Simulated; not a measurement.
# Rings in amorphous Si₀.₆₀Ge₀.₄₀

Amorphous Si₀.₆₀Ge₀.₄₀ at 3.62 g/cm³. 161 atoms were melted at 3500 K with Tersoff's potential (1989) and cooled to 700 K at 10 K/ps. After that the atoms were relaxed with r²SCAN in the fixed cell.

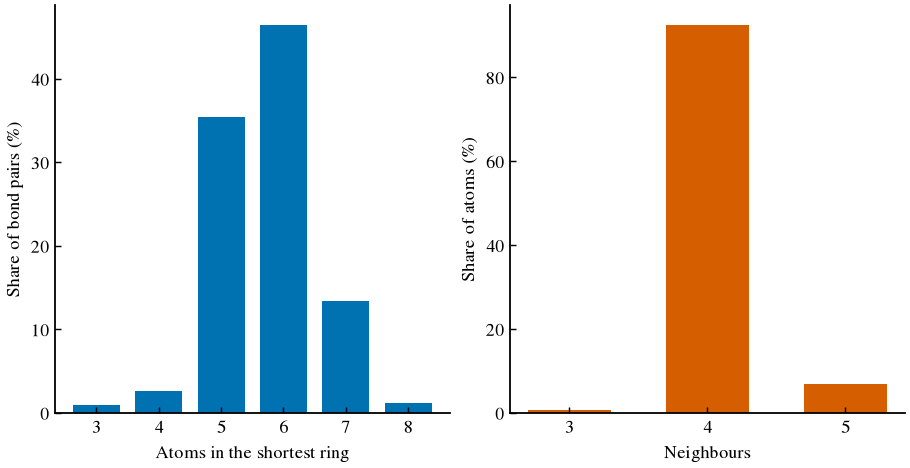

For every two bonds that meet at an atom, the left panel takes the smallest closed loop of bonds that runs through both. In crystalline silicon, germanium and diamond this is always a ring of six. Here 46 % of the pairs close in six atoms, 35 % in five and 13 % in seven. 93 % of the atoms have four neighbours, 7 % five and 1 % three. Odd rings can't occur in a diamond lattice, so they measure how far the network is from a crystal.

Unless a measurement is named, the values are calculated.

The run (relaxation of atoms, r2SCAN, Si97Ge64, 161 atoms, k-mesh 1×1×1, cutoff 500 eV) took 17 min on 16 threads of Arm Neoverse V2, shared host.
